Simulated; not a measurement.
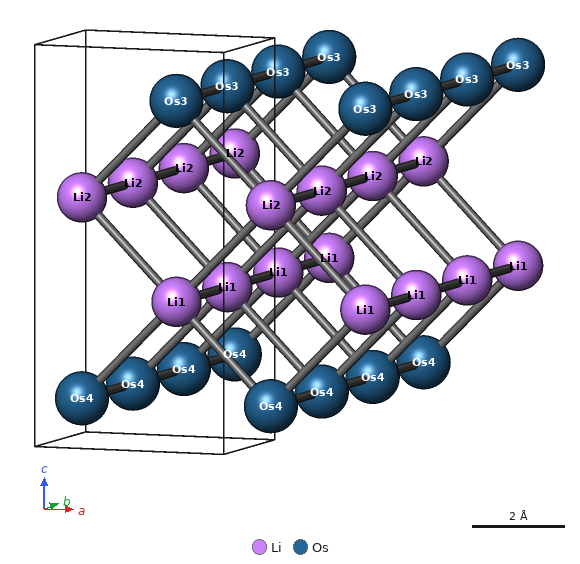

This is the input geometry for a relaxation of crystalline LiOs (a generated structure, set up in Pmma) (coarse preliminary run). The picture is a ball-and-stick view of the cell of the calculation, repeated 2 × 3 × 1 with one cell outlined, seen slightly off an axis.

Level of theory: DFT PBE, scalar-relativistic, plane waves, PAW.

The input:
```yaml
crystal:
  lattice:
    - [4.43528751, 0.0, 0.0]
    - [0.0, 3.13622188, 0.0]
    - [0.0, 0.0, 8.87057502]
  atoms:
    - { symbol: Li, position: [0.75, 0.0, 0.375] }
    - { symbol: Li, position: [0.25, 0.0, 0.625] }
    - { symbol: Os, position: [0.75, 0.0, 0.875] }
    - { symbol: Os, position: [0.25, 0.0, 0.125] }
basis:
  ecutwfc: 420
kpoints:
  mp_grid: { grid: [4, 6, 2] }
hamiltonian:
  xc: pbe
scf:
  occupations: { method: gaussian, width: 0.1 }
  lower_state_search: "off"
output:
  forces: true
  stress: true
  eigenvalues: true
relax:
  adjacent_minimum: "off"
  f_tol: 0.04
  max_steps: 70
  cell: { stress_tol: 0.4 }
```

Command:
```bash
dft run input.yaml --threads 1 --pin off --max-ram 2048MiB --backend cpu --events-out ev --progress --plain --runs-dir out
```

Question: What does the optimiser find from here?

Answer: The largest moves relative to the cell, 0.14 Å, are those of Os3 and Os4. Os4 goes along −c. Largest moves by element: Os 0.14 Å, Li 0.09 Å. The drawn cell changes as follows: a 4.435 → 4.511 Å (+1.7 %), b 3.136 → 2.504 Å (−20.1 %), c 8.871 → 5.336 Å (−39.8 %); the volume changes by −51.1 %. Among the contacts that change: Li1–Os3 4.435 → 2.619 Å, Li1–Os3 (another image) 4.435 → 2.717 Å, Os3–Os4 3.136 → 2.490 Å, Li1–Li1 3.136 → 2.504 Å. New near contacts form: Li1–Os3 (4.44 → 2.62 Å), Li1–Os3 (4.44 → 2.72 Å), Li2–Os4 (4.44 → 2.62 Å), Li2–Os4 (4.44 → 2.72 Å). Bond angles that change, for instance: Os3–Os4–Os3 90.0° → 129.9°, Li2–Li1–Li2 90.0° → 125.9°, Li1–Os4–Os3 90.0° → 59.8°. The space group stays Pmma (No. 51). The energy falls by 8.126 eV per cell of the calculation in 13 accepted moves (16 points after the start). The largest force component goes from 2.8 to 0.0012 eV/Å. Pressure: −17.55 GPa at the start and 0.02 GPa at the end. The line search rejected the trial steps at points 11, 12 of the run, counted from 0. At 1 point the geometry stayed and the basis and grid were re-selected for the new cell (energy shift of 4.9 meV per cell of the calculation at most each time).

The structure at the end:

```xyz
4
Lattice="4.5109 0.0000 0.0000 0.0000 2.5044 0.0000 0.0000 0.0000 5.3363" Properties=species:S:1:pos:R:3 pbc="T T T"
Li    3.3831    0.0000    2.0922
Li    1.1277    0.0000    3.2441
Os    3.3831    0.0000    4.8091
Os    1.1277    0.0000    0.5272
```

The end point in the same view:

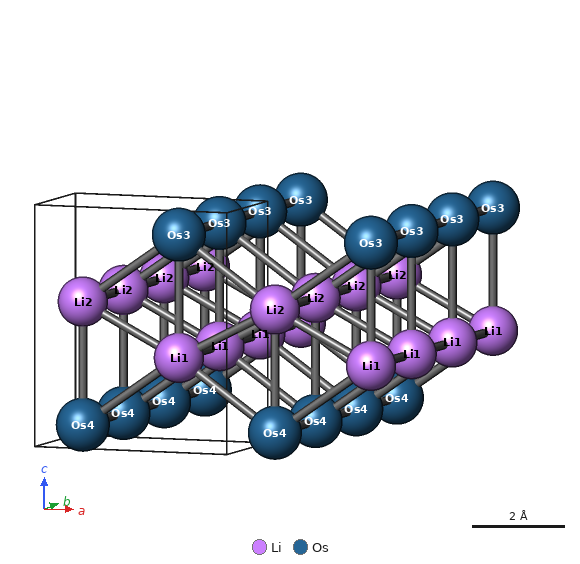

The PBE cell relaxation behind this (4 atoms in its input) took 64 s of wall time on one thread of Arm Neoverse V1, with a peak memory of 0.38 GiB. The host was shared, and the program was a development build.
